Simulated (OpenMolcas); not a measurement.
PH: single-point calculation

System: PH, multiplicity 3, SMILES [PH].
Method: HF/6-31G*, ROHF (OpenMolcas 26.06).

The geometry comes from this level: PBE0-D4/def2-TZVP.

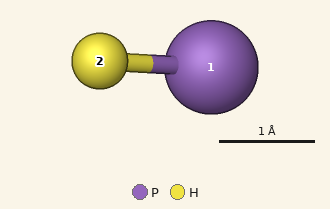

Fig. 1: The structure as given in the input (ball-and-stick view, seen at a tilt; atoms are numbered from 1 in the order of the input). Bond lengths as drawn: H–P 1.43 Å.

**Input file**
```
* HP Hartree-Fock

&GATEWAY
  BASLIB=$CurrDir
  COORD
  2
  bohr
  P      0.00000000     0.00000000    -0.02760890
  H      0.00000000     0.00000000     2.67146803
  BASIS=6-31Gs
  GROUP=NoSym

&SEWARD

&SCF
  UHF
  SPIN=3
  PRORBITALS=1 1

&RASSCF
  FILEORB=$Project.UnaOrb
  SPIN=3
  NACTEL=2 0 0
  INACTIVE=7
  RAS2=2
  OUTORBITALS=Canonical
  ORBLISTING=Nothing
```

Run as:
```bash
export MOLCAS_MEM=1860
pymolcas step1.input > step1.log
```

**The program's output**
```
--- Start Module: gateway ---

                                              &GATEWAY

                       available to each process: 1.9 GB of memory, 1 thread

 Basis Set     1 Label: P.6-31GS
 Basis set is read from library:.
 basistype.tbl is not found

 Basis Set     2 Label: H.6-31GS
 Basis set is read from library:.
 basistype.tbl is not found

++    Symmetry information:
      ---------------------

                    Character Table for C1

                             E
                    a        1  x, y, xy, Rz, z, xz, Ry, yz, Rx, I
--

++    Basis set information:
      ----------------------

      Basis set label: P.6-31GS.........

      Electronic valence basis set:
      ------------------
      Associated Effective Charge  15.000000 au
      Associated Actual Charge     15.000000 au
      Nuclear Model: Point charge

      Shell  nPrim  nBasis  Cartesian Spherical Contaminant
         s      16       4        X
         p      10       3        X
         d       1       1                 X

      Basis set label: H.6-31GS.........

      Electronic valence basis set:
      ------------------
      Associated Effective Charge   1.000000 au
      Associated Actual Charge      1.000000 au
      Nuclear Model: Point charge

      Shell  nPrim  nBasis  Cartesian Spherical Contaminant
         s       4       2        X
--

++    Molecular structure info:
      -------------------------

                    ************************************************
                    **** Cartesian Coordinates / bohr, angstrom ****
                    ************************************************

     Center  Label                x              y              z                     x              y              z
        1      P1               0.000000       0.000000      -0.027609              0.000000       0.000000      -0.014610
        2      H2               0.000000       0.000000       2.671468              0.000000       0.000000       1.413680
--

            Nuclear Potential Energy              5.55745553 au

--- Stop Module: gateway /rc=_RC_ALL_IS_WELL_ ---

--- Start Module: seward ---

                                              &SEWARD

                       available to each process: 1.9 GB of memory, 1 thread

               SEWARD will generate:
                  Multipole Moment integrals up to order  2
                  Kinetic Energy integrals
                  Nuclear Attraction integrals (point charge)
                  One-Electron Hamiltonian integrals
                  Velocity integrals
                  Orbital angular momentum around (  0.0000   0.0000   0.0574 )
                  Velocity quadrupole around (  0.0000   0.0000   0.0574 )
                  Two-Electron Repulsion integrals

                   Integrals are discarded if absolute value <: 1.00E-14
                   Integral cutoff threshold is set to       <: 1.00E-16

            Nuclear Potential Energy              5.55745553 au

      Basis set specifications :
      Symmetry species         a
      Basis functions           20

--- Stop Module: seward /rc=_RC_ALL_IS_WELL_ ---

--- Start Module: scf ---

                                                &SCF

                       available to each process: 1.9 GB of memory, 1 thread

++    Input section:
      --------------

      Header of the integral files:

      Cartesian coordinates in angstrom:
      -----------------------------------------------------
      No.  Label        X            Y            Z
      -----------------------------------------------------
       1   P1         0.00000000   0.00000000  -0.01461000
       2   H2         0.00000000   0.00000000   1.41368000
      -----------------------------------------------------
      Nuclear repulsion energy =    5.55745553
--

++    Orbital specifications:
      -----------------------

      Symmetry species               1
                                     a
      Frozen orbitals                0
      Start temperature = 0.500
      End temperature   = 0.010
      Temperature Factor= 0.460
      Deleted orbitals               0
      Total number of orbitals      20
      Number of basis functions     20
--

      Molecular charge                           0.000

++    Optimization specifications:
      ----------------------------

      SCF Algorithm: Conventional USCF
      D(i)-D(i-1) density differences are used
      Number of density matrices in core                 5
      Maximum number of NDDO SCF iterations            400
      Maximum number of HF SCF iterations              400
      Threshold for SCF energy change             1.00E-09
      Threshold for density matrix                1.00E-04
      Threshold for Fock matrix                   1.50E-04
      Threshold for linear dependence             1.00E-09
      Threshold at which DIIS is turned on        1.50E-01
      Maximum depth in the DIIS procedure                5
      Maximum depth in the BFGS Hessian update          30
      Threshold at which QNR/C2DIIS is turned on  7.50E-02
      Threshold for Norm(delta) (QNR/C2DIIS)      1.00E-03
      All orbitals punched on: UHFORB
--

      Input vectors read from INPORB
      Orbital file label: *Guess orbitals

++ Convergence information
                               UHF SCF        iterations: Energy and convergence statistics

Iter     Tot. SCF        One-elec.       Two-elec.     Energy      Max Dij or  Max Fij      DNorm      TNorm      AccCon     Time
         Energy          Energy          Energy        Change      Delta Norm                                                in Sec.
   1  -340.046755502  -480.822311758   135.218100730   0.00E+00    9.37E-02*   1.30E+00*    5.94E+00   6.26E+01   None         0.
   2  -340.188946530  -481.276372141   135.529970084  -1.42E-01*   5.50E-02*   5.14E-02*    3.23E+00   6.27E+01   EDIIS        0.
   3  -340.916083168  -482.611886260   136.138347565  -7.27E-01*   2.85E-02*   3.77E-02*    2.13E+00   6.28E+01   EDIIS        0.
   4  -341.199818600  -483.079371683   136.322097557  -2.84E-01*   6.53E-02*   2.99E-02*    1.79E+00   6.29E+01   EDIIS        0.
   5  -341.261225670  -483.140484410   136.321803214  -6.14E-02*   4.05E-02*   1.86E-02*    2.71E-01   6.29E+01   EDIIS        0.
   6  -341.263027887  -483.159896375   136.339412962  -1.80E-03*   1.94E-02*   8.94E-03*    1.25E-01   6.29E+01   EDIIS        0.

       Fermi aufbau procedure completed!
      nOcc(alpha)=    9
      nOcc(beta) =    7

   7  -341.263461658  -483.159348025   136.338430841  -4.34E-04*   2.39E-03*   9.23E-03*    5.82E-02   6.29E+01   c2DIIS       0.
   8  -341.263627623  -483.161737415   136.340654266  -1.66E-04*   2.50E-03*   5.03E-04*    9.36E-03   6.29E+01   QNRc2DIIS    0.
   9  -341.263629927  -483.162016768   136.340931316  -2.30E-06*   4.70E-03*   3.51E-04*    4.51E-03   6.29E+01   QNRc2DIIS    0.
  10  -341.263631709  -483.162539282   136.341452047  -1.78E-06*   1.58E-03*   1.21E-04     8.11E-03   6.29E+01   QNRc2DIIS    0.
  11  -341.263631905  -483.162455432   136.341368001  -1.96E-07*   1.86E-04    2.18E-05     2.60E-03   6.29E+01   QNRc2DIIS    0.
  12  -341.263631909  -483.162478007   136.341390572  -4.45E-09*   2.18E-05    3.19E-06     3.93E-04   6.29E+01   QNRc2DIIS    0.
  13  -341.263631910  -483.162449974   136.341362538  -9.86E-11    6.31E-06    1.10E-06     4.18E-05   6.29E+01   QNRc2DIIS    0.

       Convergence after  13 Iterations
--

 *****************************************************************************************************************************
 *                                             SCF/KS-DFT Program, Final results                                             *
 *                                                       Final Results                                                       *
 *****************************************************************************************************************************

::    Total SCF energy                               -341.2636319096
      One-electron energy                            -483.1624499741
      Two-electron energy                             136.3413625384
      Nuclear repulsion energy                          5.5574555261
      Kinetic energy (interpolated)                   341.3727002900
      Virial theorem                                    0.9996805006
      Total spin, S(S+1)                                2.0195640051
      Total spin, S                                     1.0065072204
      Max non-diagonal density matrix element           0.0000032289
      Max non-diagonal Fock matrix element              0.0000005883

      All orbitals with orbital energies smaller than  E(LUMO)+0.5 are printed

++    Molecular orbitals:
      -------------------

      Title: UHF orbitals (alpha)

      Molecular orbitals for symmetry species 1: a

          Orbital            1         2         3         4         5         6         7         8         9        10
          Energy          -79.9526   -7.5096   -5.4102   -5.4102   -5.3958   -0.8514   -0.4750   -0.3850   -0.3850    0.1807
          Occ. No.          1.0000    1.0000    1.0000    1.0000    1.0000    1.0000    1.0000    1.0000    1.0000    0.0000

          Orbital           11        12        13        14
          Energy            0.3549    0.4372    0.4372    0.4483
          Occ. No.          0.0000    0.0000    0.0000    0.0000

--

      All orbitals with orbital energies smaller than  E(LUMO)+0.5 are printed

++    Molecular orbitals:
      -------------------

      Title: UHF orbitals (beta)

      Molecular orbitals for symmetry species 1: a

          Orbital            1         2         3         4         5         6         7         8         9        10
          Energy          -79.9390   -7.4939   -5.3886   -5.3747   -5.3747   -0.7036   -0.4303    0.0499    0.0499    0.2179
          Occ. No.          1.0000    1.0000    1.0000    1.0000    1.0000    1.0000    1.0000    0.0000    0.0000    0.0000

          Orbital           11        12        13        14
          Energy            0.3981    0.4621    0.5293    0.5293
          Occ. No.          0.0000    0.0000    0.0000    0.0000

--

++    Molecular charges:
      ------------------

      Mulliken charges per centre and basis function type
      ---------------------------------------------------

                            P1                      H2
                     alpha        beta       alpha        beta
      1s           2.9910      2.8963      0.4838      0.5714
      2px          1.9997      1.0000      0.0000      0.0000
      2pz          1.5019      1.5128      0.0000      0.0000
      2py          1.9997      1.0000      0.0000      0.0000
      3d2+         0.0000      0.0000      0.0000      0.0000
      3d1+         0.0003      0.0000      0.0000      0.0000
      3d0          0.0232      0.0196      0.0000      0.0000
      3d1-         0.0003      0.0000      0.0000      0.0000
      3d2-         0.0000      0.0000      0.0000      0.0000
      Total        8.5162      6.4286      0.4838      0.5714
      Total             14.9448                  1.0552

      Charge            0.0552                 -0.0552

      Total electronic charge=   16.000000

      Total            charge=   -0.000000
--

++    Molecular orbitals:
      -------------------

      Title: Natural orbitals

      Molecular orbitals for symmetry species 1: a

          Orbital            1         2         3         4         5         6         7         8         9        10
          Energy          -79.9429   -7.5004   -5.3943   -5.3925   -5.3925   -0.5178   -0.7091   -0.1567   -0.1567    0.3685
          Occ. No.          2.0000    2.0000    2.0000    2.0000    2.0000    1.9995    1.9906    1.0000    1.0000    0.0094

          Orbital           11        12        13        14        15        16        17        18        19        20
          Energy            0.9792    0.5007    0.5007    0.6637    0.8618    0.4313    0.9268    0.8892    0.9268    0.8892
          Occ. No.          0.0005    0.0000    0.0000    0.0000    0.0000    0.0000    0.0000    0.0000    0.0000    0.0000

--

++    Molecular properties:
      ---------------------

      Charge (e):
                      =   -0.0000
      Dipole Moment (debye):
      Origin of the operator (angstrom)=    0.0000    0.0000    0.0304
                   X= -1.0023E-15               Y=  6.1185E-16               Z=  6.7575E-01           Total=  6.7575E-01
      Quadrupole Moment (debye*angstrom):
      Origin of the operator (angstrom)=    0.0000    0.0000    0.0304
                  XX= -1.4245E+01              XY= -7.6149E-17              XZ=  8.9296E-18              YY= -1.4245E+01
                  YZ=  1.2454E-17              ZZ= -1.4327E+01
      In traceless form (debye*angstrom)
                  XX=  4.0566E-02              XY= -1.1422E-16              XZ=  1.3394E-17              YY=  4.0566E-02
                  YZ=  1.8680E-17              ZZ= -8.1133E-02
--

--- Stop Module: scf /rc=_RC_ALL_IS_WELL_ ---

--- Start Module: rasscf ---

                                              &RASSCF

                       available to each process: 1.9 GB of memory, 1 thread

      Header of the ONEINT file:
      --------------------------

      OrdInt status: non-squared

      Cartesian coordinates in angstrom:
      -----------------------------------------------------
      No.  Label        X            Y            Z
      -----------------------------------------------------
       1   P1         0.00000000   0.00000000  -0.01461000
       2   H2         0.00000000   0.00000000   1.41368000
      -----------------------------------------------------
      Nuclear repulsion energy =    5.55745553

++    Wave function specifications:
      -----------------------------

      Number of closed shell electrons          14
      Number of electrons in active shells       2
      Max number of holes in RAS1 space          0
      Max nr of electrons in RAS3 space          0
      Number of inactive orbitals                7
      Number of active orbitals                  2
      Number of secondary orbitals              11
      Spin quantum number                      1.0
      State symmetry                             1
--

++    Orbital specifications:
      -----------------------

      Symmetry species                           1
                                                 a
      Frozen orbitals                            0
      Inactive orbitals                          7
      Active orbitals                            2
      RAS1 orbitals                              0
      RAS2 orbitals                              2
      RAS3 orbitals                              0
      Secondary orbitals                        11
      Deleted orbitals                           0
      Number of basis functions                 20
--

++    CI expansion specifications:
      ----------------------------

      Number of CSFs                             1
      Number of determinants                     1
      Number of root(s) required                 1
      Root chosen for geometry opt.              1
      CI root used                               1

      highest root included in the CI            1
      max. size of the explicit Hamiltonian      1
--

++    Optimization specifications:
      ----------------------------

      RASSCF algorithm: Conventional
      Maximum number of macro iterations       200
      Maximum number of SX iterations          100
      Threshold for RASSCF energy            1.000E-08
      Threshold for max MO rotation          1.000E-01
      Threshold for max BLB element          1.000E-04
      Level shift parameter                  5.000E-01
      Make Quasi-Newton update
--

      The MO-coefficients are taken from the file:
      step1.UnaOrb
      Title:UHF natural orbitals

      Total molecular charge    0.00

      ************************************************************************************************************************
      *                                            Wave function control section                                             *
      ************************************************************************************************************************

                                         RASSCF iterations: Energy and convergence statistics
                                         ----------------------------------------------------

          iter iter root      energy       change     param      element    value   shift minimum  type update hh:mm:ss
 Nr of preliminary CI iterations:   1
        1   1    8    1  -341.25771856    0.00E+00  -3.61E-03    7  10 1 -7.98E-03*  0.14   0.00    SX    NO    0:00:00
        2   1    8    1  -341.25781261   -9.41E-05* -1.54E-03    7  10 1 -3.30E-03*  0.14   0.00    SX    NO    0:00:00
        3   1    8    1  -341.25782590   -1.33E-05* -6.14E-04    7  10 1 -1.28E-03*  0.14   0.00    SX    NO    0:00:00
        4   1    7    1  -341.25782812   -2.22E-06* -2.47E-04    7  10 1 -5.07E-04*  0.14   0.00    SX    NO    0:00:00
        5   1    7    1  -341.25782851   -3.85E-07*  1.79E-04    7  10 1 -2.04E-04*  0.14   1.73    LS   YES    0:00:00
        6   1    5    1  -341.25782859   -8.26E-08* -1.74E-05    6  10 1  3.05E-05   0.14   1.00    QN   YES    0:00:00
        7   1    5    1  -341.25782859   -1.33E-09   1.12E-05    6  10 1  1.20E-05   0.14   1.65    QN   YES    0:00:00
      Convergence after  7 iterations
        8   1    5    1  -341.25782859   -2.47E-10   1.12E-05    6  14 1 -4.63E-07   0.14   1.65    QN   YES    0:00:00

      ************************************************************************************************************************
                                                      Wave function printout:
                       occupation of active orbitals, and spin coupling of open shells (u,d: Spin up or down)
      ************************************************************************************************************************

      Note: transformation to natural orbitals
      has been made, which may change the order of the CSFs.

      printout of CI-coefficients larger than  0.05 for root  1
      energy=    -341.257829
      conf/sym  11     Coeff  Weight
             1  uu   1.00000 1.00000

      Natural orbitals and occupation numbers for root  1
      sym 1:   1.000000   1.000000

      ************************************************************************************************************************
      *                                                    Final results                                                     *
      ************************************************************************************************************************

++    Final optimization conditions:
      ------------------------------

      Average CI energy                            -341.25782859
      RASSCF energy for state  1                   -341.25782859
      Super-CI energy                                -0.00000000
      RASSCF energy change                           -0.00000000
      Max change in MO coefficients              -2.451E-05
      Max non-diagonal density matrix element     1.124E-05
      Maximum BLB matrix element                 -4.631E-07
      (orbital pair   6,  14 in symmetry   1)
      Norm of electronic gradient            1.025E-06
--

      Final state energy(ies):
      ------------------------

::    RASSCF root number  1 Total energy:   -341.25782859
      Von Neumann Entropy (Root   1) =  1.00000

      Mulliken population analysis for root number:  1
      -----------------------------------------------

++    Molecular charges:
      ------------------

      Mulliken charges per centre
      ---------------------------

                P1      H2
      Total   14.9514  1.0486

      N-E      0.0486 -0.0486

      Total electronic charge=   16.000000

      Total            charge=   -0.000000
--

      Expectation values of various properties for root number:  1
      -----------------------------------------------------------

++    Molecular properties:
      ---------------------

      Charge (e):
                      =   -0.0000
      Dipole Moment (debye):
      Origin of the operator (angstrom)=    0.0000    0.0000    0.0304
                   X=  1.5695E-13               Y= -9.5675E-14               Z=  6.5739E-01           Total=  6.5739E-01
      Quadrupole Moment (debye*angstrom):
      Origin of the operator (angstrom)=    0.0000    0.0000    0.0304
                  XX= -1.4312E+01              XY=  1.3486E-13              XZ= -1.0310E-14              YY= -1.4312E+01
                  YZ=  5.8221E-15              ZZ= -1.4270E+01
      In traceless form (debye*angstrom)
                  XX= -2.0890E-02              XY=  2.0229E-13              XZ= -1.5466E-14              YY= -2.0890E-02
                  YZ=  8.7332E-15              ZZ=  4.1780E-02
--

      Mulliken spin population analysis for root number:  1
      ---------------------------------------------------

++    Molecular charges:
      ------------------

      Mulliken spin population per centre
      ---------------------------

                P1      H2
      Total    2.0000  0.0000

      Total electronic spin=    2.000000
--

      Canonical orbitals are written to the RASORB file
      Natural orbitals for root   1 are written to the RASORB.1 file
      Spin density orbitals for root   1 are written to the SPDORB.1 file

--- Stop Module: rasscf /rc=_RC_ALL_IS_WELL_ ---

.##################.
.# Happy landing! #.
.##################.

    Timing: Wall=1.75 User=1.48 System=0.26
```

**Key numbers**

- outcome: converged
- total energy: −341.257829 hartree
- basis functions: 20
- dipole moment: 0.66 debye
- hardware: 1 thread of AMD EPYC (Zen 5), 176 GiB of memory available, shared host
- wall time: 1.9 s
- peak memory: 0.37 GiB
